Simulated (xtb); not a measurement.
# GFN2-xTB run of C3H8Si (SMILES C[SiH]1CC1)

Aim: the vertical ionisation energy of C3H8Si at GFN2-xTB, from 2 runs. 

The results are computed with xtb 6.7.1.

6 further runs of the same task are left out: 1 that didn't finish, 5 set aside as unsound or not needed.

## 1. Starting point

C3H8Si has 12 atoms, charge 0, and is taken as a singlet. As SMILES, `C[SiH]1CC1`. The coordinates come from a PBE0-D4/def2-TZVP relaxation.

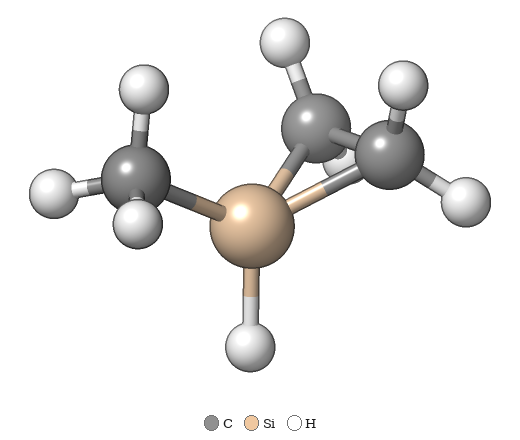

Viewed from a chosen angle; carbon grey, silicon light orange, hydrogen white.

## 2. Energy and gradient at GFN2-xTB

coord reads:

```
$coord
     -2.195861756815      2.401652931787     -1.323753150300  c
     -1.044073683856     -0.183870351926      0.767039833986  si
      2.345528065886     -0.493407491140      1.513670625825  c
      1.312225820940     -2.482722182533     -0.375866526188  c
     -3.866001705759      1.813759134416     -2.384834369278  h
     -2.688135412280      4.081430483967     -0.229601724142  h
     -0.723198187894      2.919815835159     -2.673773493733  h
     -2.882588230504     -1.055789985828      2.689269247955  h
      3.677596011134      0.864549702016      0.743985175265  h
      2.932854945419     -1.208479856698      3.343870377525  h
      2.014259076239     -2.340425805349     -2.298851830607  h
      1.263092941700     -4.420636323337      0.293285494542  h
$end
```

Run with:

```
$ xtb coord --gfn 2 --json --grad > run.log
```

Standard output, cut to the lines that bear on the results:

```text
* xtb version 6.7.1
[...]
          :  # basis functions                  30          :
[...]
          :  # electrons                        24          :
[...]
          :  Hamiltonian                  GFN2-xTB          :
[...]
          :  net charge                          0          :
          :  unpaired electrons                  0          :
[...]
   *** convergence criteria satisfied after 11 iterations ***
[...]
         ::                     SUMMARY                     ::
         :::::::::::::::::::::::::::::::::::::::::::::::::::::
         :: total energy             -12.156600234863 Eh    ::
         :: gradient norm              0.045227521031 Eh/a0 ::
         :: HOMO-LUMO gap              4.444952071423 eV    ::
         ::.................................................::
         :: SCC energy               -12.346524773105 Eh    ::
         :: -> isotropic ES            0.017950255157 Eh    ::
         :: -> anisotropic ES          0.003966009988 Eh    ::
         :: -> anisotropic XC          0.007486707725 Eh    ::
         :: -> dispersion             -0.005954312866 Eh    ::
         :: repulsion energy           0.189924538242 Eh    ::
         :: add. restraining           0.000000000000 Eh    ::
         :: total charge              -0.000000000000 e     ::
         :::::::::::::::::::::::::::::::::::::::::::::::::::::
[...]
        12        2.0000           -0.3441874              -9.3658 (HOMO)
        13                         -0.1808384              -4.9209 (LUMO)
[...]
     #   Z          covCN         q      C6AA      α(0)
     1   6 c        3.652    -0.191    24.603     7.123
     2  14 si       3.555     0.425   100.804    19.332
     3   6 c        3.704    -0.154    23.648     6.953
     4   6 c        3.704    -0.154    23.648     6.953
     5   1 h        0.924     0.026     2.649     2.545
     6   1 h        0.924     0.026     2.649     2.545
     7   1 h        0.924     0.038     2.480     2.463
     8   1 h        0.913    -0.082     4.964     3.485
     9   1 h        0.925     0.019     2.745     2.591
    10   1 h        0.925     0.014     2.829     2.630
    11   1 h        0.925     0.019     2.745     2.591
    12   1 h        0.925     0.014     2.830     2.631
[...]
     #   Z sym  total        # sym  WBO       # sym  WBO       # sym  WBO
 ---------------------------------------------------------------------------
     1   6 c    3.984 --     5 h    0.992     6 h    0.992     7 h    0.987
                             2 si   0.888
     2  14 si   3.589 --     3 c    0.900     4 c    0.900     1 c    0.888
                             8 h    0.865
     3   6 c    3.950 --     4 c    0.995    10 h    0.990     9 h    0.986
                             2 si   0.900
     4   6 c    3.950 --     3 c    0.995    12 h    0.991    11 h    0.986
                             2 si   0.900
     5   1 h    0.999 --     1 c    0.992
     6   1 h    0.999 --     1 c    0.992
     7   1 h    0.999 --     1 c    0.987
     8   1 h    0.993 --     2 si   0.865
     9   1 h    1.000 --     3 c    0.986
[...]
molecular dipole:
                 x           y           z       tot (Debye)
 q only:       -0.382       0.164       0.036
   full:       -0.235       0.261      -0.146       0.968
molecular quadrupole (traceless):
[...]
          | TOTAL ENERGY              -12.156600234863 Eh   |
          | GRADIENT NORM               0.045227521031 Eh/α |
          | HOMO-LUMO GAP               4.444952071423 eV   |
           -------------------------------------------------
[...]
```

Standard error:

```text
normal termination of xtb
```

It took 0.066 s on 1 thread of Intel Xeon Platinum 8259CL at 2.50GHz (Skylake/Cascade Lake), shared host.

## 3. The doublet cation: a single-point energy at GFN2-xTB

xtb.inp reads:

```
$chrg 1
$spin 1
$scc
   broydamp=0.2
   guess=goedecker
$end
```

mol.xyz reads:

```xyz
12
C3H8Si
C     -1.16200000     1.27090000    -0.70050000
Si    -0.55250000    -0.09730000     0.40590000
C      1.24120000    -0.26110000     0.80100000
C      0.69440000    -1.31380000    -0.19890000
H     -2.04580000     0.95980000    -1.26200000
H     -1.42250000     2.15980000    -0.12150000
H     -0.38270000     1.54510000    -1.41490000
H     -1.52540000    -0.55870000     1.42310000
H      1.94610000     0.45750000     0.39370000
H      1.55200000    -0.63950000     1.76950000
H      1.06590000    -1.23850000    -1.21650000
H      0.66840000    -2.33930000     0.15520000
```

Run with:

```
$ xtb --sp --acc 0.1 -I xtb.inp --norestart --gfn 2 -- mol.xyz | tee out.txt
```

Standard output, cut to the lines that bear on the results:

```text
* xtb version 6.7.1
[...]
          :  # basis functions                  30          :
[...]
          :  # electrons                        23          :
[...]
          :  Hamiltonian                  GFN2-xTB          :
[...]
          :  net charge                          1          :
          :  unpaired electrons                  1          :
[...]
   *** convergence criteria satisfied after 18 iterations ***
[...]
         ::                     SUMMARY                     ::
         :::::::::::::::::::::::::::::::::::::::::::::::::::::
         :: total energy             -11.696913129254 Eh    ::
         :: gradient norm              0.130312531957 Eh/a0 ::
         :: HOMO-LUMO gap              4.809886435722 eV    ::
         ::.................................................::
         :: SCC energy               -11.886837667501 Eh    ::
         :: -> isotropic ES            0.108742858240 Eh    ::
         :: -> anisotropic ES         -0.011174033257 Eh    ::
         :: -> anisotropic XC          0.007632667561 Eh    ::
         :: -> dispersion             -0.004731258680 Eh    ::
         :: repulsion energy           0.189924538247 Eh    ::
         :: add. restraining           0.000000000000 Eh    ::
         :: total charge               1.000000000000 e     ::
         :::::::::::::::::::::::::::::::::::::::::::::::::::::
[...]
        12        1.0000           -0.5757738             -15.6676 (HOMO)
        13                         -0.3990137             -10.8577 (LUMO)
[...]
molecular dipole:
                 x           y           z       tot (Debye)
 q only:       -0.273      -0.133       0.292
   full:        0.004      -0.274       0.289       1.013
molecular quadrupole (traceless):
[...]
          | TOTAL ENERGY              -11.696913129254 Eh   |
          | GRADIENT NORM               0.130312531957 Eh/α |
          | HOMO-LUMO GAP               4.809886435722 eV   |
           -------------------------------------------------
[...]
```

Standard error:

```text
normal termination of xtb
```

Run time: 0.08 s. Hardware: 1 thread of Intel Xeon Platinum 8259CL at 2.50GHz (Skylake/Cascade Lake), shared host.

## 4. Summary of results

Level: GFN2-xTB.

```
                                          quantity          value
                      singlet C3H8Si: total energy   -12.15660 Eh
                     singlet C3H8Si: dipole moment         0.97 D
                       singlet C3H8Si: HOMO energy       -9.37 eV
                       singlet C3H8Si: LUMO energy       -4.92 eV
                     singlet C3H8Si: HOMO–LUMO gap        4.44 eV
                 singlet C3H8Si: dispersion energy  -15.63 kJ/mol
          singlet C3H8Si: largest force on an atom     1.829 eV/Å
    singlet C3H8Si: mean polarisability (D4 model)     61.8 bohr³
                      doublet cation: total energy   -11.69691 Eh
       doublet cation: HOMO energy (partly filled)      -15.67 eV
                       doublet cation: LUMO energy      -10.86 eV
                 doublet cation: dispersion energy  -12.42 kJ/mol
    doublet cation: mean polarisability (D4 model)     56.3 bohr³
vertical ionisation energy (to the doublet cation)      12.509 eV
```

**Reading.** The vertical ionisation energy comes to 12.51 eV (288 kcal/mol). The largest force (singlet C3H8Si) is 1.83 eV/Å: the shape isn't a stationary point for this species at this level. No empirical shift is applied, and without it xTB methods put this difference several eV too high.
